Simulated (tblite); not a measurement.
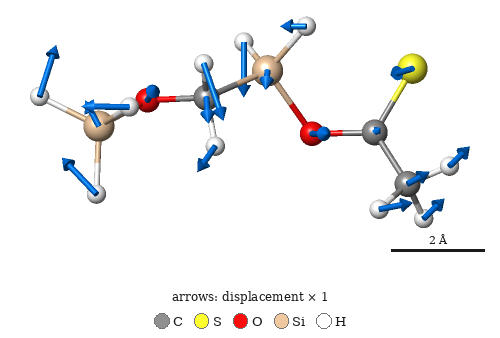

This is a relaxation of C₃H₁₀O₂SSi₂. The starting structure is drawn; blue arrows show the displacements, at their true length. The two geometries are superimposed by the best rigid fit.

Style: ball-and-stick. Shown at a tilt.

Method: tblite 0.8.0, GFN2-xTB geometry optimisation, gas phase. 

What happened in the run?

Answer. An H atom moves most after the best rigid fit: 1.43 Å. Largest moves by element: H 1.43 Å, O 1.06 Å, S 0.85 Å, C 0.67 Å, Si 0.64 Å. Some distances before and after: O–Si 1.744 → 1.621 Å, O–Si 1.746 → 1.662 Å, C–O 1.390 → 1.316 Å, S–Si 3.196 → 3.130 Å. Among the angles between lasting bonds that change: C–O–Si 106.0° → 128.8°, O–Si–H 110.7° → 98.9°, Si–C–O 115.0° → 103.6°. Among other motions, groups turn about C–Si by about 75°, O–Si by about 60°, C–O by about 50°. The energy falls by 128.2 kJ/mol in 163 geometry steps.

The GFN2-xTB geometry optimisation behind this (18 atoms in its input) took 1.3 s (wall time) on one thread of Arm Neoverse V2, with a peak memory of 0.18 GiB. The host was shared with other jobs, which can slow a run.
